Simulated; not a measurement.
**Run report: C4N2NiO2, geometry relaxation (part 2 of 2)**

C4N2NiO2 (cis-Ni(CN)2(CO)2), multiplicity 3; UKS PBE0-D4/def2-SVP. The geometry: PBE0-D4/def2-SVP start.

Geometry of the input (Å):
```
Ni -0.0829  -0.0829  0.0007
C  1.7559  -0.0166  -0.0281
N  2.9172  -0.0673  -0.0472
C  -0.0167  1.7561  0.0139
N  -0.0674  2.9175  0.0239
C  -1.8996  0.1121  0.0306
O  -3.0109  0.2921  0.0491
C  0.1122  -1.8997  -0.0159
O  0.2922  -3.0112  -0.0271
```

**Trajectory as extended XYZ, continued**
```
9
Properties=species:S:1:pos:R:3:forces:R:3 step=6 energy=-52229.69243
Ni    0.0554    0.0554   -0.0004   -0.0219  -0.0218   0.0006
C     1.9876   -0.1669   -0.1062    0.0100   0.0094  -0.0522
N     3.1367   -0.3475   -0.1470    0.0014  -0.0054   0.0068
C    -0.1664    1.9884    0.0914    0.0100   0.0101   0.0518
N    -0.3467    3.1378    0.1242   -0.0056   0.0019  -0.0067
C    -2.1047    0.1161   -0.0687    0.0695   0.0007  -0.0528
O    -3.1641    0.4846   -0.0170   -0.0864   0.0218   0.0089
C     0.1170   -2.1041    0.0852    0.0026   0.0661   0.0515
O     0.4853   -3.1638    0.0385    0.0204  -0.0828  -0.0079
9
Properties=species:S:1:pos:R:3:forces:R:3 step=7 energy=-52229.70676
Ni    0.0679    0.0679   -0.0002   -0.1862  -0.1864   0.0010
C     1.9817   -0.1656   -0.1775    0.0657   0.0285  -0.0784
N     3.1288   -0.3472   -0.2467    0.0470  -0.0178   0.0051
C    -0.1645    1.9831    0.1628    0.0295   0.0649   0.0779
N    -0.3457    3.1307    0.2237   -0.0182   0.0488  -0.0053
C    -2.1002    0.1139   -0.1644    0.3707  -0.0645  -0.0691
O    -3.1594    0.4745   -0.0963   -0.3303   0.0856   0.0156
C     0.1156   -2.0988    0.1809   -0.0617   0.3661   0.0665
O     0.4759   -3.1585    0.1177    0.0835  -0.3252  -0.0133
9
Properties=species:S:1:pos:R:3:forces:R:3 step=8 energy=-52229.72668
Ni    0.0662    0.0663   -0.0006   -0.2863  -0.2857   0.0034
C     1.9593   -0.1572   -0.2774    0.1766   0.0138  -0.0831
N     3.1050   -0.3287   -0.3880    0.0170  -0.0166  -0.0030
C    -0.1552    1.9616    0.2627    0.0144   0.1772   0.0809
N    -0.3260    3.1081    0.3653   -0.0165   0.0171   0.0031
C    -2.0928    0.1260   -0.2943    0.6259  -0.1670  -0.0036
O    -3.1560    0.4683   -0.2157   -0.5026   0.1385  -0.0066
C     0.1287   -2.0903    0.3108   -0.1650   0.6190  -0.0014
O     0.4707   -3.1540    0.2372    0.1365  -0.4962   0.0103
9
Properties=species:S:1:pos:R:3:forces:R:3 step=9 energy=-52229.75586
Ni    0.0646    0.0647   -0.0008   -0.0784  -0.0768   0.0016
C     1.9536   -0.1532   -0.4091    0.2848  -0.0079  -0.0087
N     3.0946   -0.3241   -0.5831   -0.3473   0.0355   0.0264
C    -0.1501    1.9570    0.3943   -0.0085   0.2885   0.0065
N    -0.3198    3.0994    0.5606    0.0361  -0.3524  -0.0245
C    -2.0365    0.0983   -0.4168    0.0820   0.0953   0.1025
O    -3.1168    0.4045   -0.3908   -0.0233  -0.0404  -0.0708
C     0.1020   -2.0331    0.4329    0.0956   0.0773  -0.1047
O     0.4084   -3.1135    0.4128   -0.0410  -0.0191   0.0718
9
Properties=species:S:1:pos:R:3:forces:R:3 step=10 energy=-52229.76806
Ni    0.0349    0.0350   -0.0004   -0.0133  -0.0140   0.0004
C     1.9258   -0.1513   -0.4495    0.2406  -0.0141  -0.0480
N     3.0630   -0.3130   -0.6555   -0.3032   0.0320   0.0372
C    -0.1480    1.9295    0.4350   -0.0138   0.2424   0.0464
N    -0.3082    3.0683    0.6330    0.0320  -0.3048  -0.0352
C    -2.0168    0.1306   -0.4508   -0.5355   0.1112   0.0619
O    -3.1075    0.4178   -0.4812    0.6368  -0.1546  -0.0348
C     0.1345   -2.0133    0.4663    0.1116  -0.5369  -0.0588
O     0.4223   -3.1036    0.5031   -0.1551   0.6387   0.0310
9
Properties=species:S:1:pos:R:3:forces:R:3 step=11 energy=-52229.80470
Ni    0.0189    0.0190   -0.0002    0.1661   0.1645  -0.0020
C     1.8862   -0.1419   -0.5619    0.2513  -0.2379  -0.2086
N     3.0120   -0.2957   -0.8363   -0.4033   0.0881   0.1047
C    -0.1376    1.8908    0.5476   -0.2364   0.2531   0.2090
N    -0.2893    3.0188    0.8141    0.0873  -0.4039  -0.1022
C    -1.9643    0.1239   -0.5407   -1.0517   0.2812  -0.1374
O    -3.0567    0.3961   -0.6674    1.2170  -0.3116   0.1077
C     0.1286   -1.9599    0.5558    0.2827  -1.0509   0.1440
O     0.4021   -3.0512    0.6891   -0.3130   1.2175  -0.1153
9
Properties=species:S:1:pos:R:3:forces:R:3 step=12 energy=-52229.92395
Ni    0.0566    0.0566   -0.0008    0.2213   0.2211  -0.0057
C     1.8657   -0.1885   -0.6883    0.1354  -0.3019  -0.2155
N     2.9738   -0.3676   -1.0120   -0.3073   0.0956   0.0866
C    -0.1832    1.8711    0.6745   -0.3007   0.1375   0.2201
N    -0.3598    2.9818    0.9909    0.0954  -0.3103  -0.0861
C    -1.8803    0.1231   -0.6292   -0.4484   0.1722  -0.0842
O    -2.9691    0.3609   -0.8026    0.6035  -0.1714   0.0412
C     0.1284   -1.8750    0.6434    0.1734  -0.4481   0.0894
O     0.3680   -2.9623    0.8241   -0.1726   0.6054  -0.0457
9
Properties=species:S:1:pos:R:3:forces:R:3 step=13 energy=-52230.05247
Ni    0.1041    0.1043   -0.0026    0.2705   0.2725  -0.0089
C     1.8431   -0.2470   -0.8098    0.1761  -0.3112  -0.2212
N     2.9305   -0.4568   -1.1824   -0.3460   0.1022   0.0958
C    -0.2406    1.8486    0.7964   -0.3116   0.1803   0.2294
N    -0.4474    2.9386    1.1632    0.1037  -0.3569  -0.0986
C    -1.7868    0.1336   -0.7072   -0.3432   0.1045  -0.0527
O    -2.8759    0.3256   -0.9223    0.4625  -0.1150   0.0131
C     0.1397   -1.7798    0.7207    0.1036  -0.3456   0.0610
O     0.3334   -2.8670    0.9440   -0.1155   0.4691  -0.0180
9
Properties=species:S:1:pos:R:3:forces:R:3 step=14 energy=-52230.20405
Ni    0.1944    0.1950   -0.0075    0.0464   0.0484   0.0058
C     1.8223   -0.3402   -0.9220    0.1370  -0.0925  -0.2300
N     2.8899   -0.5759   -1.3286   -0.2231   0.0014   0.0343
C    -0.3330    1.8247    0.9085   -0.0937   0.1518   0.2324
N    -0.5649    2.8941    1.3129    0.0049  -0.2424  -0.0395
C    -1.6849    0.1474   -0.7559   -0.0737   0.0064  -0.1669
O    -2.7715    0.2870   -1.0112    0.2437  -0.0471   0.0249
C     0.1534   -1.6740    0.7688    0.0072  -0.0933   0.1676
O     0.2944   -2.7580    1.0350   -0.0487   0.2671  -0.0286
9
Properties=species:S:1:pos:R:3:forces:R:3 step=15 energy=-52230.31655
Ni    0.2512    0.2515   -0.0077    0.2943   0.2824  -0.0059
C     1.7792   -0.3929   -1.0618   -0.1887   0.1358   0.1247
N     2.8279   -0.6580   -1.4937   -0.1191  -0.0652  -0.0638
C    -0.3844    1.7794    1.0490    0.1306  -0.1716  -0.1229
N    -0.6460    2.8300    1.4786   -0.0652  -0.1191   0.0676
C    -1.5622    0.1724   -0.8793   -0.6135  -0.1371  -0.0116
O    -2.6647    0.2160   -1.1119    0.6692   0.0203  -0.0190
C     0.1711   -1.5516    0.8847   -0.1161  -0.4781   0.0018
O     0.2278   -2.6469    1.1421    0.0085   0.5327   0.0291
9
Properties=species:S:1:pos:R:3:forces:R:3 step=16 energy=-52230.39505
Ni    0.3424    0.3417   -0.0064   -0.2606  -0.2421   0.0067
C     1.7154   -0.3891   -1.1490    0.7605  -0.0943  -0.1975
N     2.7224   -0.7374   -1.6309   -0.6651   0.1109   0.1494
C    -0.3812    1.7194    1.1370   -0.0802   0.7404   0.1768
N    -0.7245    2.7291    1.6166    0.1030  -0.6524  -0.1390
C    -1.4516    0.1296   -0.9377   -0.7280   0.1850  -0.0959
O    -2.5378    0.1714   -1.2401    0.7620  -0.0821   0.0582
C     0.1306   -1.4436    0.9409    0.2016  -0.6526   0.1077
O     0.1843   -2.5210    1.2695   -0.0933   0.6873  -0.0663
9
Properties=species:S:1:pos:R:3:forces:R:3 step=17 energy=-52230.44835
Ni    0.3222    0.3228   -0.0047   -0.0737  -0.0960  -0.0099
C     1.6751   -0.3991   -1.1930    0.6696  -0.1153  -0.1701
N     2.6417   -0.7831   -1.7281   -0.6606   0.1653   0.2076
C    -0.3910    1.6806    1.1810   -0.1176   0.6851   0.1772
N    -0.7694    2.6505    1.7141    0.1614  -0.6620  -0.2048
C    -1.4291    0.1689   -0.9984   -1.1840   0.1269  -0.3192
O    -2.4806    0.2440   -1.4105    1.1943  -0.1186   0.3376
C     0.1742   -1.4208    1.0049    0.1343  -1.1041   0.3184
O     0.2568   -2.4639    1.4347   -0.1237   1.1188  -0.3367
9
Properties=species:S:1:pos:R:3:forces:R:3 step=18 energy=-52230.52447
Ni    0.3460    0.3447   -0.0017    0.0114   0.0220  -0.0025
C     1.6700   -0.3657   -1.2227   -0.1724   0.0667   0.1829
N     2.5124   -0.8314   -1.8728    0.1743  -0.1091  -0.2118
C    -0.3576    1.6803    1.2115    0.0751  -0.1892  -0.1835
N    -0.8188    2.5288    1.8568   -0.1116   0.1821   0.2138
C    -1.3760    0.1714   -1.0360    0.1671   0.0042   0.1482
O    -2.3703    0.2013   -1.5519   -0.1435  -0.0062  -0.1474
C     0.1796   -1.3702    1.0455    0.0061   0.1666  -0.1414
O     0.2148   -2.3592    1.5714   -0.0065  -0.1370   0.1417
9
Properties=species:S:1:pos:R:3:forces:R:3 step=19 energy=-52230.54072
Ni    0.3439    0.3440   -0.0023    0.0120   0.0143   0.0000
C     1.6524   -0.3585   -1.2504   -0.1049   0.0569   0.1177
N     2.4669   -0.7930   -1.9572    0.0710  -0.0643  -0.1117
C    -0.3493    1.6628    1.2404    0.0579  -0.1112  -0.1209
N    -0.7786    2.4837    1.9429   -0.0643   0.0734   0.1133
C    -1.3552    0.1520   -1.0689    0.1927   0.0041   0.1398
O    -2.3107    0.1542   -1.6541   -0.1658  -0.0023  -0.1399
C     0.1613   -1.3475    1.0780    0.0025   0.1849  -0.1317
O     0.1694   -2.2978    1.6716   -0.0012  -0.1559   0.1334
9
Properties=species:S:1:pos:R:3:forces:R:3 step=20 energy=-52230.54961
Ni    0.3565    0.3568   -0.0027    0.0003   0.0002  -0.0001
C     1.6380   -0.3587   -1.2723    0.0134   0.0002  -0.0086
N     2.4034   -0.8127   -2.0229   -0.0450   0.0133   0.0247
C    -0.3493    1.6484    1.2620   -0.0003   0.0139   0.0089
N    -0.7977    2.4200    2.0096    0.0136  -0.0460  -0.0249
C    -1.3259    0.1549   -1.0919   -0.0093   0.0027  -0.0115
O    -2.2517    0.1463   -1.7260    0.0258  -0.0012   0.0048
C     0.1647   -1.3170    1.1014    0.0025  -0.0090   0.0121
O     0.1618   -2.2379    1.7428   -0.0012   0.0258  -0.0053
9
Properties=species:S:1:pos:R:3:forces:R:3 step=21 energy=-52230.55044
Ni    0.3612    0.3617   -0.0030   -0.0048  -0.0056   0.0011
C     1.6192   -0.3550   -1.2914    0.1563  -0.0918  -0.1539
N     2.3508   -0.8193   -2.0712   -0.1503   0.0935   0.1577
C    -0.3453    1.6297    1.2813   -0.0929   0.1596   0.1539
N    -0.8036    2.3672    2.0591    0.0938  -0.1536  -0.1592
C    -1.3020    0.1555   -1.1202   -0.2354  -0.0005  -0.1460
O    -2.2039    0.1417   -1.7910    0.2346   0.0001   0.1634
C     0.1658   -1.2924    1.1293   -0.0006  -0.2317   0.1453
O     0.1579   -2.1891    1.8071   -0.0008   0.2299  -0.1622
9
Properties=species:S:1:pos:R:3:forces:R:3 step=22 energy=-52230.55150
Ni    0.3622    0.3622   -0.0028   -0.0112  -0.0105  -0.0001
C     1.6237   -0.3556   -1.2877    0.0080   0.0054  -0.0022
N     2.3604   -0.8182   -2.0608   -0.0092   0.0014   0.0044
C    -0.3461    1.6339    1.2771    0.0055   0.0089   0.0035
N    -0.8031    2.3768    2.0477    0.0016  -0.0098  -0.0050
C    -1.3072    0.1555   -1.1097   -0.0809  -0.0003  -0.0660
O    -2.2109    0.1401   -1.7759    0.0855   0.0005   0.0630
C     0.1653   -1.2981    1.1194    0.0009  -0.0768   0.0628
O     0.1557   -2.1965    1.7928   -0.0002   0.0813  -0.0603
9
Properties=species:S:1:pos:R:3:forces:R:3 step=23 energy=-52230.55165
Ni    0.3613    0.3615   -0.0029    0.0022   0.0021   0.0000
C     1.6228   -0.3533   -1.2892   -0.0022  -0.0007   0.0009
N     2.3554   -0.8169   -2.0654    0.0007   0.0001  -0.0014
C    -0.3438    1.6331    1.2788   -0.0008  -0.0022  -0.0009
N    -0.8015    2.3718    2.0527    0.0001   0.0008   0.0015
C    -1.3051    0.1543   -1.1128   -0.0002   0.0001  -0.0003
O    -2.2059    0.1367   -1.7815    0.0005  -0.0004  -0.0006
C     0.1642   -1.2959    1.1221    0.0000  -0.0002   0.0002
O     0.1526   -2.1913    1.7982   -0.0004   0.0005   0.0007
```

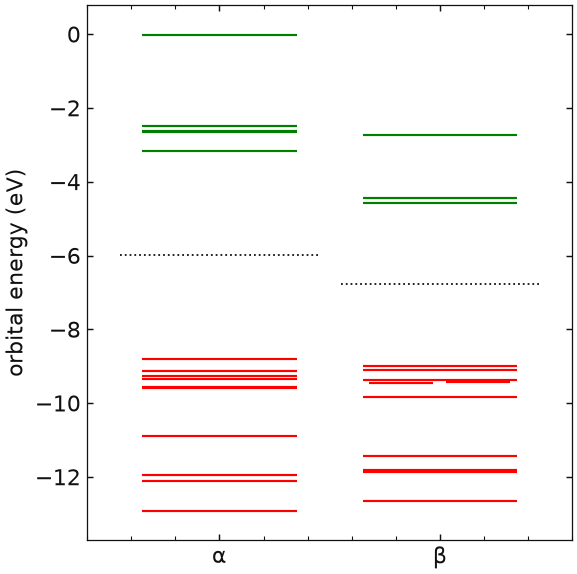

Orbital energies near the frontier for α and β spins; the dotted line parts filled from empty levels, and levels within 0.02 eV of each other stand side by side. α: highest filled −8.81 eV, lowest empty −3.16 eV, 5.65 eV apart; β: highest filled −8.99 eV, lowest empty −4.57 eV, 4.42 eV apart.

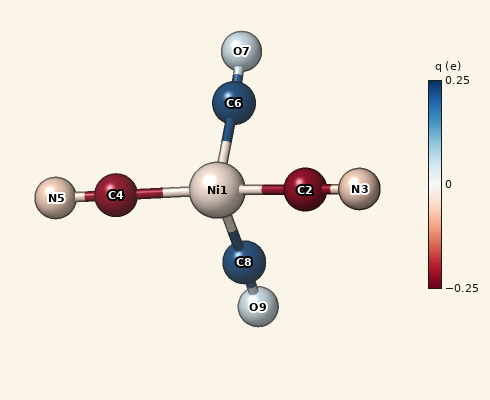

Mulliken charges, as the colour of each atom (ball-and-stick view, seen at a tilt; atoms are numbered from 1 in the order of the input). By element: Ni −0.03, C −0.22 to +0.24, N −0.05 and O +0.05 e.

Run time: the PBE0-D4/def2-SVP relaxation behind this (9 atoms in its input) took 3 min on 4 threads of Arm Neoverse N1. Command: `dft run in.yaml --threads 4 --pin off --events-out ev --progress --plain --max-ram 8704MiB`. The host was shared with other jobs. The program was a development build.
